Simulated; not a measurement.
# Ligand exchange: C3H5Cl + GaH2F → C3H5F + GaH2Cl

Gas-phase species: C3H5Cl `C/C=C/Cl`, singlet; GaH2F `[F][GaH2]`, singlet; C3H5F `C/C=C/F`, singlet; GaH2Cl `[Cl][GaH2]`, singlet. The partners trade Cl for F: C–Cl and Ga–F bonds give way to C–F and Ga–Cl.

Shapes, held fixed at every level: PBE0-D4/def2-TZVP. Programs: an electronic-structure code. The zero-point and thermal change to 298 K, harmonic and unscaled (PBE0-D4/def2-TZVP), is +1.9 kJ/mol.

```tsv
level	kind	ΔH(298 K) (kJ/mol)	less CCSD(T)/def2-TZVPP
HF/def2-TZVPP	Hartree–Fock	-27.9	-19.1
PBE-D4/def2-TZVPP	GGA	-10.2	-1.4
r2SCAN-D4/def2-TZVPP	meta-GGA	-12.7	-3.9
wB97M-V/def2-TZVPP	range-separated hybrid	-14.2	-5.4
wB97X-V/def2-TZVPP	range-separated hybrid	-13.0	-4.2
MP2/def2-SVP	perturbation theory	-9.4	-0.6
CCSD/def2-TZVPP	coupled cluster or CI	-11.7	-2.9
CCSD(T)/def2-TZVPP	coupled cluster or CI	-8.8	0.0
```

The highest level, CCSD(T)/def2-TZVPP, gives ΔH(298 K) = -8.8 kJ/mol; the levels span -27.9 to -8.8. The column of differences is taken from that level and isn't an error. No measured value is set beside it here. Relativity is left out for Ga. Outer-core shells of Ga are correlated, in sets that cover them unevenly.

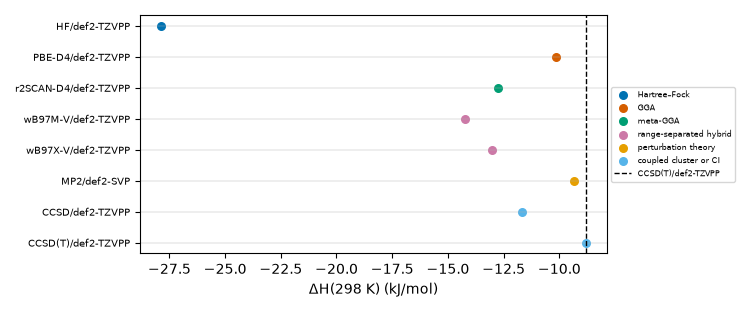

The values of the table, level by level.

Timing: 28 timed runs behind this (inputs of 4 to 9 atoms) took 0.35 s to 2.3 min of wall time each (median 4 s), on 2 to 4 threads of Arm Neoverse V2 or Intel Xeon Platinum 8488C (where recorded). Some hosts were shared, so the times are rough. The program was a development build.
